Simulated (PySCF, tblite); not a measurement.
# C5H9NO: Lewis adducts, part 3 of 3

tblite 0.8.0 and PySCF 2.14.0. Atoms count from 0. Earlier steps stand in the parts before.

### Step 16. Single point (C₅H₁₀NO−, C=C[C@@H]([O-])N(C)C): wB97X-D3(BJ)/ma-def2-SVP in dichloromethane

Geometry: PBE0-D3(BJ)/ma-def2-SVP.

The job: settings as JSON, then the geometry in Å.

```
{"job": {"kind": "sp", "xc": "wB97X", "basis": "ma-def2-SVP", "d3": "d3bj", "grid": 2, "solvent": "dichloromethane"}, "charge": -1, "multiplicity": 1}
C      2.801498    -0.598784    -0.398615
C      1.477518    -0.716557    -0.524758
C      0.527888    -0.356198     0.626922
O      1.089825     0.207017     1.653325
N     -0.601592     0.479697    -0.005484
C     -1.525739    -0.289550    -0.776614
C     -1.270650     1.271516     0.983766
H      3.186948    -0.199882     0.547144
H      3.498584    -0.871913    -1.198924
H      1.050978    -1.118178    -1.455353
H     -2.253805     0.366248    -1.289964
H     -1.009508    -0.875802    -1.552992
H     -2.114288    -1.018124    -0.157826
H     -1.868620     2.070636     0.505469
H     -1.964315     0.671336     1.628376
H     -0.504542     1.704062     1.643580
H      0.003084    -1.358968     0.870208
```

The log of the run:

```text
final grid: 131960 points
cycle   1  E = -326.4895930347  dE = -4.344e-03  |g| = 4.428e-02  |ddm| = 1.883e+00
cycle   2  E = -326.4899748104  dE = -3.818e-04  |g| = 4.068e-02  |ddm| = 3.228e-01
cycle   3  E = -326.4903165539  dE = -3.417e-04  |g| = 7.121e-03  |ddm| = 1.327e-01
cycle   4  E = -326.4903463732  dE = -2.982e-05  |g| = 4.064e-03  |ddm| = 7.604e-02
cycle   5  E = -326.4903529014  dE = -6.528e-06  |g| = 1.033e-03  |ddm| = 3.168e-02
cycle   6  E = -326.4903533893  dE = -4.879e-07  |g| = 3.873e-04  |ddm| = 6.559e-03
cycle   7  E = -326.4903534747  dE = -8.548e-08  |g| = 1.148e-04  |ddm| = 3.447e-03
cycle   8  E = -326.4903534874  dE = -1.265e-08  |g| = 3.704e-05  |ddm| = 1.668e-03
cycle   9  E = -326.4903534882  dE = -8.417e-10  |g| = 1.587e-05  |ddm| = 3.404e-04
converged SCF energy = -326.4903534882
```

Wall time 8.1 s (1 thread of Intel Xeon 6975P-C, shared host); peak memory 1.1 GiB.

### Step 17. Optimising the geometry with GFN2-xTB

This step treats C5H10NO2−, `CN(C)/C([O-])=C/CO`.

The job: settings as JSON, then the geometry in Å.

```
{"job": {"kind": "relax", "xc": "GFN2-xTB", "basis": "xTB"}, "charge": -1, "multiplicity": 1}
C      2.788900    -0.721800    -0.397200
C      1.446000    -0.572000    -0.598000
C      0.662200     0.171400     0.427600
O      1.183100     0.757100     1.344700
N     -0.715700     0.221100     0.252000
C     -1.445300    -0.410100    -0.845200
C     -1.500000     1.057900     1.112400
H      3.256100    -0.269700     0.497700
H      3.406000    -1.259900    -1.110700
H      0.976900    -1.007800    -1.458000
H     -1.575900     0.259500    -1.711000
H     -0.951400    -1.333600    -1.175600
H     -2.445500    -0.690700    -0.459600
H     -2.008500     1.844600     0.547300
H     -2.270100     0.467200     1.646900
H     -0.841300     1.512800     1.883800
O      3.087700     0.486500    -1.164300
H      3.290400     1.259700    -1.683400
```

The log of the run:

```text
step      E/eV     max force
  0    -731.49864    7.817
  1    -732.38858    5.362
  2    -732.97190    2.738
  3    -733.46076    3.784
  4    -733.74377    3.432
  5    -734.05025    3.230
  6    -734.44118    2.981
  7    -734.70444    2.154
  8    -734.92298    1.392
  9    -735.15107    1.394
 10    -735.30291    1.393
 11    -735.38499    0.973
 12    -735.42733    0.979
 13    -735.46686    0.892
 14    -735.48941    0.478
 15    -735.51161    0.291
 16    -735.52717    0.335
 17    -735.54080    0.276
 18    -735.54876    0.231
 19    -735.55629    0.265
 20    -735.56384    0.273
 21    -735.57256    0.336
 22    -735.58188    0.405
 23    -735.59027    0.331
 24    -735.59573    0.240
 25    -735.59957    0.189
 26    -735.60309    0.144
 27    -735.60592    0.169
 28    -735.60848    0.196
 29    -735.61115    0.180
 30    -735.61410    0.167
 31    -735.61685    0.147
 32    -735.61952    0.154
 33    -735.62113    0.167
 34    -735.62356    0.131
 35    -735.62553    0.100
 36    -735.62722    0.087
 37    -735.62839    0.092
 38    -735.62940    0.129
 39    -735.63008    0.075
 40    -735.63069    0.046
 41    -735.63107    0.046
 42    -735.63135    0.037
 43    -735.63176    0.046
 44    -735.63219    0.050
 45    -735.63267    0.075
 46    -735.63318    0.083
 47    -735.63371    0.067
 48    -735.63410    0.043
 49    -735.63434    0.033
 50    -735.63448    0.042
 51    -735.63462    0.045
 52    -735.63479    0.043
 53    -735.63501    0.041
 54    -735.63530    0.058
 55    -735.63565    0.069
 56    -735.63603    0.073
 57    -735.63641    0.072
 58    -735.63683    0.066
 59    -735.63732    0.064
 60    -735.63793    0.070
 61    -735.63858    0.053
 62    -735.63906    0.040
 63    -735.63933    0.033
 64    -735.63950    0.030
 65    -735.63970    0.035
 66    -735.64003    0.051
 67    -735.64047    0.064
 68    -735.64097    0.069
 69    -735.64141    0.047
 70    -735.64174    0.043
 71    -735.64196    0.033
 72    -735.64209    0.025
 73    -735.64217    0.017
 74    -735.64222    0.019
 75    -735.64226    0.023
 76    -735.64231    0.023
 77    -735.64242    0.027
 78    -735.64254    0.028
 79    -735.64270    0.032
 80    -735.64287    0.035
 81    -735.64306    0.032
 82    -735.64323    0.038
 83    -735.64340    0.032
 84    -735.64355    0.028
 85    -735.64368    0.025
 86    -735.64380    0.025
 87    -735.64394    0.028
 88    -735.64409    0.029
 89    -735.64424    0.027
 90    -735.64434    0.023
 91    -735.64443    0.021
 92    -735.64451    0.022
 93    -735.64458    0.018
 94    -735.64465    0.021
 95    -735.64474    0.024
 96    -735.64488    0.032
 97    -735.64514    0.043
 98    -735.64559    0.062
 99    -735.64624    0.066
100    -735.64696    0.063
101    -735.64760    0.113
102    -735.64821    0.058
103    -735.64846    0.095
104    -735.64908    0.046
105    -735.64937    0.049
106    -735.65010    0.057
107    -735.65067    0.072
108    -735.65177    0.104
109    -735.65316    0.110
110    -735.64692    0.541
111    -735.65526    0.117
112    -735.65698    0.119
113    -735.66014    0.437
114    -735.66553    0.143
115    -735.67503    0.141
116    -735.60506    1.466
117    -735.65777    0.573
118    -735.64417    0.585
119    -735.66253    0.527
120    -735.67744    0.827
121    -735.68768    0.967
122    -735.74526    0.329
123    -735.76495    0.493
124    -735.77573    0.350
125    -735.78345    0.417
126    -735.79293    0.421
127    -735.80312    0.422
128    -735.81194    0.259
129    -735.81756    0.297
130    -735.82200    0.416
131    -735.82593    0.306
132    -735.83251    0.306
133    -735.83827    0.310
134    -735.84586    0.175
135    -735.85007    0.244
136    -735.85430    0.254
137    -735.85716    0.120
138    -735.85962    0.094
139    -735.86052    0.073
140    -735.86189    0.079
141    -735.86271    0.043
142    -735.86299    0.034
143    -735.86310    0.029
144    -735.86318    0.023
145    -735.86324    0.022
146    -735.86327    0.017
147    -735.86330    0.014
148    -735.86334    0.012
149    -735.86337    0.014
150    -735.86342    0.019
151    -735.86347    0.016
152    -735.86351    0.016
153    -735.86355    0.016
154    -735.86358    0.016
155    -735.86361    0.017
156    -735.86365    0.016
157    -735.86370    0.020
158    -735.86376    0.022
159    -735.86384    0.025
160    -735.86394    0.030
161    -735.86404    0.028
162    -735.86416    0.025
163    -735.86429    0.028
164    -735.86444    0.034
165    -735.86460    0.030
166    -735.86474    0.020
167    -735.86483    0.018
168    -735.86489    0.017
169    -735.86493    0.014
170    -735.86496    0.010
171    -735.86498    0.010
172    -735.86500    0.012
173    -735.86504    0.015
174    -735.86510    0.018
175    -735.86515    0.020
176    -735.86521    0.020
177    -735.86527    0.018
178    -735.86535    0.017
179    -735.86541    0.015
180    -735.86544    0.012
181    -735.86546    0.011
```

Along the way: (not every step is listed)

| step | energy from step 0 (eV) | largest force (eV/Å) |
| --- | --- | --- |
| 0 | 0.0000 | 7.8166 |
| 1 | -0.8899 | 5.3615 |
| 2 | -1.4733 | 2.7379 |
| 3 | -1.9621 | 3.7838 |
| 4 | -2.2451 | 3.4321 |
| 5 | -2.5516 | 3.2300 |
| 6 | -2.9425 | 2.9807 |
| 7 | -3.2058 | 2.1541 |
| 8 | -3.4243 | 1.3918 |
| 24 | -4.0971 | 0.2395 |
| 40 | -4.1320 | 0.0464 |
| 56 | -4.1374 | 0.0728 |
| 72 | -4.1435 | 0.0251 |
| 88 | -4.1454 | 0.0286 |
| 104 | -4.1504 | 0.0462 |
| 120 | -4.1788 | 0.8274 |
| 136 | -4.3557 | 0.2538 |
| 152 | -4.3649 | 0.0164 |
| 168 | -4.3662 | 0.0167 |
| 176 | -4.3666 | 0.0202 |
| 177 | -4.3666 | 0.0180 |
| 178 | -4.3667 | 0.0175 |
| 179 | -4.3668 | 0.0153 |
| 180 | -4.3668 | 0.0117 |
| 181 | -4.3668 | 0.0107 |

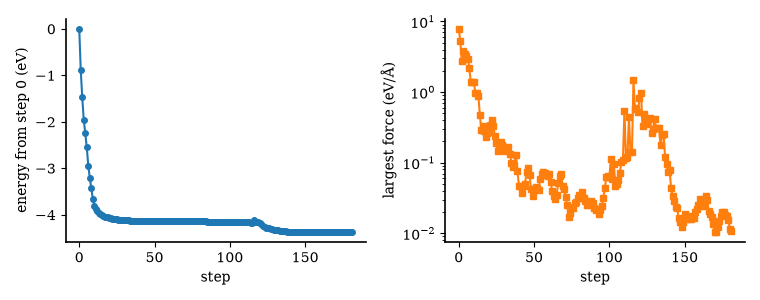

Energy and force, step by step.

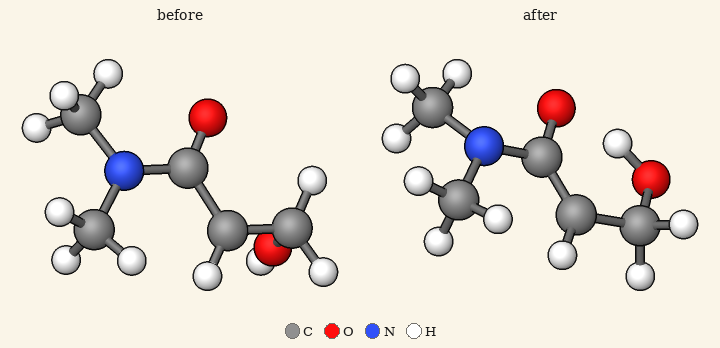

The geometry before (left) and after (right).

Close pairs (by a distance rule), those that changed most:

| bond | before (Å) | after (Å) | change (Å) |
| --- | --- | --- | --- |
| C0–C1 | 1.366 | 1.505 | +0.139 |
| C1–C2 | 1.490 | 1.355 | -0.135 |
| C2–O3 | 1.206 | 1.281 | +0.075 |
| C2–N4 | 1.390 | 1.454 | +0.064 |
| C0–O16 | 1.462 | 1.404 | -0.058 |
| O16–H17 | 0.953 | 1.010 | +0.057 |
| N4–C5 | 1.461 | 1.434 | -0.027 |
| C0–H8 | 1.086 | 1.111 | +0.025 |

The final coordinates are the input of the step that follows.

### Step 18. Infrared spectrum with GFN2-xTB

The job: settings as JSON, then the geometry in Å.

```
{"job": {"kind": "ir", "xc": "GFN2-xTB", "basis": "xTB"}, "charge": -1, "multiplicity": 1}
C      2.863906    -0.407879    -0.859199
C      1.366255    -0.462386    -0.725566
C      0.706856     0.245509     0.222892
O      1.244195     1.082207     1.030385
N     -0.724783     0.068468     0.403633
C     -1.459751    -0.727381    -0.536041
C     -1.416337     1.270927     0.786876
H      3.321861    -1.362404    -0.495617
H      3.145517    -0.331408    -1.931009
H      0.878939    -1.154821    -1.394563
H     -1.487774    -0.297466    -1.554835
H     -1.023339    -1.724073    -0.595351
H     -2.492664    -0.824784    -0.182907
H     -1.762987     1.860149    -0.081936
H     -2.286795     1.029163     1.409267
H     -0.709631     1.866555     1.363888
O      3.463268     0.662900    -0.176601
H      2.716923     0.978968     0.425976
```

The log of the run:

```text
mode    cm-1     km/mol
  1      45.7      1.36
  2      62.1      2.49
  3     136.5      5.01
  4     198.3      0.42
  5     229.3      0.82
  6     254.8      6.79
  7     278.6      5.88
  8     336.2     10.20
  9     391.5     41.63
 10     435.7      6.59
 11     526.7     21.28
 12     557.0     42.70
 13     642.0      2.76
 14     656.1      8.59
 15     863.0     84.88
 16     881.9    150.36
 17     964.6     28.79
 18    1012.1    152.92
 19    1014.0     70.71
 20    1038.3      6.39
 21    1091.6      7.94
 22    1108.3     80.43
 23    1132.2     15.73
 24    1189.0    166.20
 25    1225.8      3.39
 26    1246.7     15.25
 27    1258.1     54.39
 28    1312.0     36.12
 29    1353.7    141.92
 30    1387.4    157.83
 31    1410.6      6.42
 32    1447.2    159.44
 33    1478.3      6.58
 34    1494.6      5.72
 35    1505.0     14.02
 36    1509.0      4.61
 37    1519.1     77.09
 38    1685.7    308.65
 39    2582.3    342.59
 40    2646.8   1118.62
 41    2737.7    109.22
 42    2763.9     50.52
 43    2777.8    266.78
 44    2894.0    104.70
 45    2917.4    149.04
 46    2993.9     35.90
 47    3003.2     16.80
 48    3055.9    139.66
ZPE 378.328  H(298)-E 405.105  G(298)-E 290.376 kJ/mol  S 384.80 J/(mol K)
```

The strongest bands and the atoms that carry them (share of the mass-weighted mode):

| cm⁻¹ | km/mol | atoms |
| --- | --- | --- |
| 1012 | 152.9 | C0 16 %, O16 10 % |
| 1189 | 166.2 | H9 46 %, H8 12 %, C0 11 %, O3 10 % |
| 1387 | 157.8 | H15 20 %, H13 17 %, H14 16 % |
| 1447 | 159.4 | H17 70 % |
| 1686 | 308.6 | C2 55 %, C1 32 % |
| 2582 | 342.6 | H7 83 % |
| 2647 | 1118.6 | H17 87 % |
| 2778 | 266.8 | H13 70 %, H10 20 % |

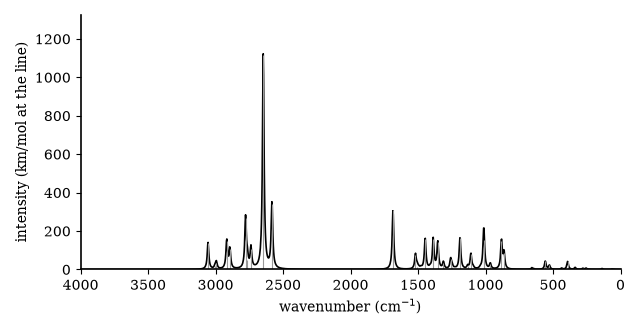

The infrared spectrum from these modes, unscaled. Lines are broadened to a width of 14 cm⁻¹ (Lorentzian).

### Step 19. Optimising the geometry at PBE0-D3(BJ)/ma-def2-SVP

This step treats C5H10NO2−, `CN(C)/C([O-])=C/CO`.

Settings changed since step 18:

```diff
@@ -1,2 +1,2 @@
-{"job": {"kind": "ir", "xc": "GFN2-xTB", "basis": "xTB"}, "charge": -1, "multiplicity": 1}
+{"job": {"xc": "PBE0", "basis": "ma-def2-SVP", "d3": "d3bj", "grid": 1, "kind": "geom"}, "charge": -1, "multiplicity": 1}
 C      2.863906    -0.407879    -0.859199
```

The log of the run:

```text
step   0  E = -401.04016411  max force = 0.021710
step   1  E = -401.04270993  max force = 0.003820
step   2  E = -401.04253472  max force = 0.010909
step   3  E = -401.04291157  max force = 0.011388
step   4  E = -401.04367702  max force = 0.001324
step   5  E = -401.04371402  max force = 0.000504
step   6  E = -401.04372324  max force = 0.000260
optimisation converged
```

It took 70 s on 1 thread of Intel Xeon 6975P-C, shared host; peak memory 0.82 GiB.

Relaxation path: (the energy doesn't fall at every step)

| step | energy from step 0 (eV) | largest force component (eV/Å) |
| --- | --- | --- |
| 0 | 0.0000 | 1.1164 |
| 1 | -0.0693 | 0.1964 |
| 2 | -0.0645 | 0.5610 |
| 3 | -0.0748 | 0.5856 |
| 4 | -0.0956 | 0.0681 |
| 5 | -0.0966 | 0.0259 |
| 6 | -0.0968 | 0.0134 |

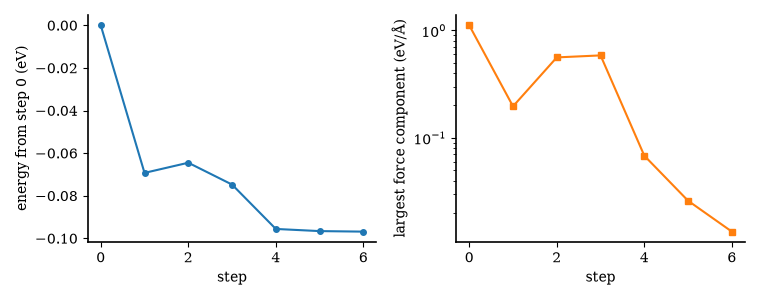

Energy and largest force along the relaxation.

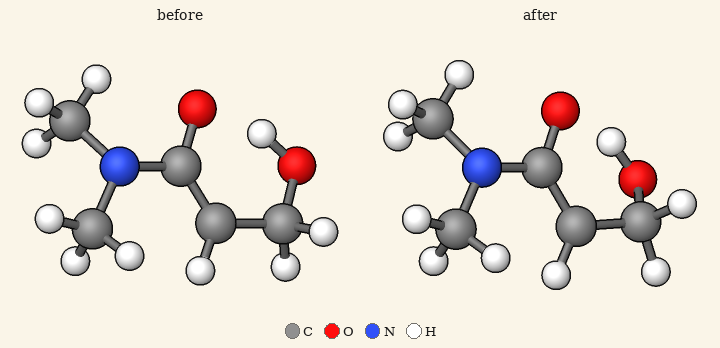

Before and after, at one scale.

Close pairs (by a distance rule), those that changed most:

| bond | before (Å) | after (Å) | change (Å) |
| --- | --- | --- | --- |
| C1–C2 | 1.355 | 1.387 | +0.032 |
| C2–N4 | 1.454 | 1.430 | -0.024 |
| O16–H17 | 1.010 | 0.987 | -0.023 |
| C0–O16 | 1.404 | 1.419 | +0.015 |
| C1–H9 | 1.079 | 1.091 | +0.012 |
| C6–H13 | 1.106 | 1.117 | +0.011 |
| C5–H11 | 1.090 | 1.101 | +0.011 |
| C5–H10 | 1.106 | 1.116 | +0.010 |

The next job starts from the end point, and lists it.

| at the end point | value |
| --- | --- |
| point group (found at 0.08 Å tolerance) | C1 |
| rotational constants (GHz, main isotopes) | 4.167, 1.275, 1.036 |

### Step 20. Single point (C₅H₁₀NO₂−): wB97X-D3(BJ)/ma-def2-SVP

Geometry: PBE0-D3(BJ)/ma-def2-SVP.

The job: settings as JSON, then the geometry in Å.

```
{"job": {"kind": "sp", "xc": "wB97X", "basis": "ma-def2-SVP", "d3": "d3bj", "grid": 2}, "charge": -1, "multiplicity": 1}
C      2.860165    -0.296136    -0.878364
C      1.374167    -0.473549    -0.792497
C      0.706070     0.199564     0.219981
O      1.276883     1.005432     1.028743
N     -0.700391     0.019482     0.406370
C     -1.430925    -0.816635    -0.490152
C     -1.423764     1.148613     0.911019
H      3.389331    -0.915481    -0.111558
H      3.227643    -0.649910    -1.859691
H      0.856325    -1.038789    -1.568295
H     -1.568368    -0.372152    -1.504663
H     -0.913051    -1.779362    -0.617853
H     -2.434951    -1.019469    -0.076826
H     -1.784130     1.828720     0.102128
H     -2.307267     0.823938     1.491559
H     -0.747007     1.718595     1.561683
O      3.285358     1.048645    -0.719953
H      2.696375     1.351488     0.011396
```

The log of the run:

```text
coarse grid: 14864 points
cycle   1  E = -401.3752316471  dE =  1.257e+00  |g| = 9.559e-01  |ddm| = 5.941e+00
cycle   2  E = -401.3288450342  dE =  4.639e-02  |g| = 1.153e+00  |ddm| = 5.351e+00
cycle   3  E = -401.5718917579  dE = -2.430e-01  |g| = 1.244e-01  |ddm| = 3.357e+00
cycle   4  E = -401.5747627630  dE = -2.871e-03  |g| = 5.688e-02  |ddm| = 3.442e-01
cycle   5  E = -401.5754805161  dE = -7.178e-04  |g| = 1.242e-02  |ddm| = 1.513e-01
cycle   6  E = -401.5755196081  dE = -3.909e-05  |g| = 4.797e-03  |ddm| = 4.976e-02
cycle   7  E = -401.5755272261  dE = -7.618e-06  |g| = 1.035e-03  |ddm| = 1.970e-02
final grid: 143168 points
cycle   8  E = -401.6376682230  dE = -3.024e-05  |g| = 7.206e-03  |ddm| = 7.235e-02
cycle   9  E = -401.6376650342  dE =  3.189e-06  |g| = 8.645e-03  |ddm| = 2.990e-02
cycle  10  E = -401.6376785347  dE = -1.350e-05  |g| = 5.431e-04  |ddm| = 1.458e-02
cycle  11  E = -401.6376786024  dE = -6.771e-08  |g| = 3.619e-04  |ddm| = 1.695e-03
cycle  12  E = -401.6376786355  dE = -3.304e-08  |g| = 7.845e-05  |ddm| = 1.361e-03
cycle  13  E = -401.6376786381  dE = -2.612e-09  |g| = 2.850e-05  |ddm| = 3.745e-04
converged SCF energy = -401.6376786381
```

It took 9.6 s on 1 thread of Intel Xeon 6975P-C, shared host; peak memory 0.98 GiB.

### Step 21. Single point (C5H10NO2−): wB97X-D3(BJ)/ma-def2-SVP in dichloromethane

Geometry: PBE0-D3(BJ)/ma-def2-SVP.

Settings changed since step 20:

```diff
@@ -1,2 +1,2 @@
-{"job": {"kind": "sp", "xc": "wB97X", "basis": "ma-def2-SVP", "d3": "d3bj", "grid": 2}, "charge": -1, "multiplicity": 1}
+{"job": {"kind": "sp", "xc": "wB97X", "basis": "ma-def2-SVP", "d3": "d3bj", "grid": 2, "solvent": "dichloromethane"}, "charge": -1, "multiplicity": 1}
 C      2.860165    -0.296136    -0.878364
```

The log of the run:

```text
final grid: 143168 points
cycle   1  E = -401.7198473405  dE = -3.057e-03  |g| = 3.340e-02  |ddm| = 1.070e+00
cycle   2  E = -401.7201388898  dE = -2.915e-04  |g| = 2.611e-02  |ddm| = 2.103e-01
cycle   3  E = -401.7202854483  dE = -1.466e-04  |g| = 6.786e-03  |ddm| = 5.350e-02
cycle   4  E = -401.7203041338  dE = -1.869e-05  |g| = 3.449e-03  |ddm| = 3.540e-02
cycle   5  E = -401.7203088324  dE = -4.699e-06  |g| = 6.966e-04  |ddm| = 1.708e-02
cycle   6  E = -401.7203090428  dE = -2.104e-07  |g| = 2.944e-04  |ddm| = 3.397e-03
cycle   7  E = -401.7203090820  dE = -3.920e-08  |g| = 1.002e-04  |ddm| = 2.043e-03
cycle   8  E = -401.7203090886  dE = -6.611e-09  |g| = 2.868e-05  |ddm| = 9.077e-04
converged SCF energy = -401.7203090886
```

Run time: 9.6 s. Hardware: 1 thread of Intel Xeon 6975P-C, shared host; peak memory 1.2 GiB.

### Step 22. Lewis adducts: wB97X-D3(BJ)/ma-def2-SVP

This step combines the energies above: geometries from PBE0-D3(BJ)/ma-def2-SVP, zero-point and thermal terms from GFN2-xTB.

The job: settings as JSON, then the geometry in Å.

```
{"job": {"kind": "la", "atoms": [0, 2], "partners": ["H-", "OH-"], "geom": {"xc": "PBE0", "basis": "ma-def2-SVP", "d3": "d3bj", "grid": 1}, "level": {"xc": "wB97X", "basis": "ma-def2-SVP", "d3": "d3bj", "solvents": ["dichloromethane"]}}, "charge": 0, "multiplicity": 1}
C      2.772658    -0.715701    -0.391928
C      1.456749    -0.580672    -0.574976
C      0.644773     0.179003     0.424441
O      1.185571     0.742490     1.365254
N     -0.712507     0.224968     0.240704
C     -1.434346    -0.408409    -0.836443
C     -1.500396     1.052036     1.123406
H      3.244663    -0.278678     0.492632
H      3.396972    -1.253039    -1.109440
H      0.986307    -1.005123    -1.463324
H     -1.569019     0.263444    -1.704150
H     -0.942902    -1.326856    -1.175484
H     -2.434293    -0.693012    -0.476212
H     -2.015920     1.846544     0.556203
H     -2.262639     0.450275     1.646391
H     -0.834881     1.510885     1.862760
```

Output (the driver's rows laid out field by field):

```text
Lewis adducts, wB97X-D3(BJ)/ma-def2-SVP // PBE0-D3(BJ)/ma-def2-SVP

row 1
  formula                 C5H10NO
  charge                  -1
  multiplicity            1
  smiles                  C/C=C(\[O-])N(C)C
  kept                    yes
  pieces                  1
  point_group             C1
  partner                 H-
  start_atom              0
  bound_to                0 C 1.111
  nearest                 0 C 1.111
  parent_bonds_kept       yes
  electronic              230.65
  enthalpy                214.71
  free_energy             182.19
  solution                dichloromethane 118.18
  partner_charge          0.078

row 2
  formula                 C5H10NO
  charge                  -1
  multiplicity            1
  smiles                  C=C[C@@H]([O-])N(C)C
  kept                    yes
  pieces                  1
  point_group             C1
  partner                 H-
  start_atom              2
  bound_to                2 C 1.158
  nearest                 2 C 1.158
  parent_bonds_kept       yes
  electronic              119.28
  enthalpy                110.33
  free_energy             77.22
  solution                dichloromethane 25.45
  partner_charge          -0.022

row 3
  formula                 C5H10NO2
  charge                  -1
  multiplicity            1
  smiles                  CN(C)/C([O-])=C/CO
  kept                    yes
  pieces                  1
  point_group             C1
  partner                 OH-
  start_atom              0
  bound_to                0 C 1.419
  nearest                 0 C 1.419
  parent_bonds_kept       yes
  electronic              178.84
  enthalpy                172.98
  free_energy             125.17
  solution                dichloromethane 36.2
  partner_charge          -0.298
```

Wall time 4.7 min (1 thread of Intel Xeon 6975P-C, shared host); peak memory 0.39 GiB.

Some single points behind these values are not shown above.

Energy given off on binding (kJ/mol, gas phase, 298 K for the thermal columns):

| partner | nearest atom | electronic | enthalpy | free energy |
| --- | --- | --- | --- | --- |
| H- at C0 | C0, 1.11 Å | 230.7 | 214.7 | 182.2 |
| H- at C2 | C2, 1.16 Å | 119.3 | 110.3 | 77.2 |
| OH- | C0, 1.42 Å | 178.8 | 173.0 | 125.2 |

Enthalpies in a continuum (kJ/mol, same sign): dichloromethane: H- at C0 118.2, H- at C2 25.4, OH- 36.2.

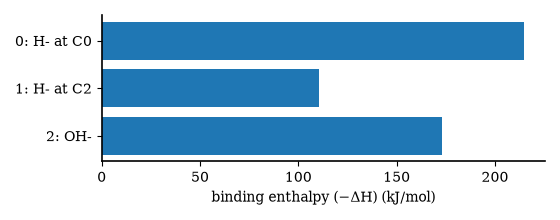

Energy given off on binding, as enthalpies.

### Step 23. Outcome

What follows sums up all 3 parts.

| quantity | value |
| --- | --- |
| strongest single infrared mode (GFN2-xTB) | 1695 cm⁻¹, 401 km/mol |
| zero-point energy (GFN2-xTB) | 82.5 kcal/mol |
| point group | C1 |
| rotational constants (main isotopes) | 4.83, 1.99, 1.43 GHz |
| binding enthalpy (−ΔH), H- at C0 (wB97X-D3(BJ)/ma-def2-SVP) | 214.7 kJ/mol |
| binding enthalpy (−ΔH), H- at C2 (wB97X-D3(BJ)/ma-def2-SVP) | 110.3 kJ/mol |
| binding enthalpy (−ΔH), OH- (wB97X-D3(BJ)/ma-def2-SVP) | 173.0 kJ/mol |

**Reading.** No mode is imaginary among the 42: a minimum at this level. The strongest single mode, at 1695 cm⁻¹, moves mainly C2 and O3. GFN2-xTB is a fitted tight-binding method: band positions and strengths are rough. Its intensities can rank the bands wrongly. The optimisation took 8 steps and gained 0.056 eV; among the close pairs (by a distance rule), C0–H7 changed most, from 1.078 to 1.094 Å (PBE0/ma-def2-SVP). At wB97X-D3(BJ)/ma-def2-SVP the binding enthalpy (−ΔH) runs from 110.3 kJ/mol (H- at C2) to 214.7 kJ/mol (H- at C0).
